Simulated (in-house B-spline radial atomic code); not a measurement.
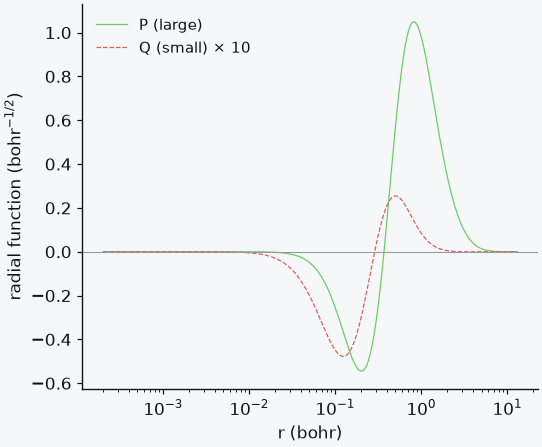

The Fm⁺ ion; electrons: [Rn] 5f12 7s1 (open shells shared over both j by 2j + 1). The calculation used an in-house B-spline radial code at this level: Dirac-Hartree-Fock, average of configuration, Fermi nucleus, basis-set limit.

The plot shows the large and small radial components of one occupied spinor.

**Which spinor (n, l, j) is it?**

It is 5f5/2. The spinor has κ = 3: the large component has l = 3 and 1 radial node (r = 0.368 bohr), the small one has l = 2. The small component carries 0.053 % of the norm; ⟨r⟩ = 1.07 bohr and the eigenvalue is −20.3 eV. The nodes of P give n − l − 1 and its extent picks the shell; Q has as many nodes as P for κ < 0 and one more for κ > 0.

A run of the calculation behind this took 2.3 s on one thread (processor not recorded).
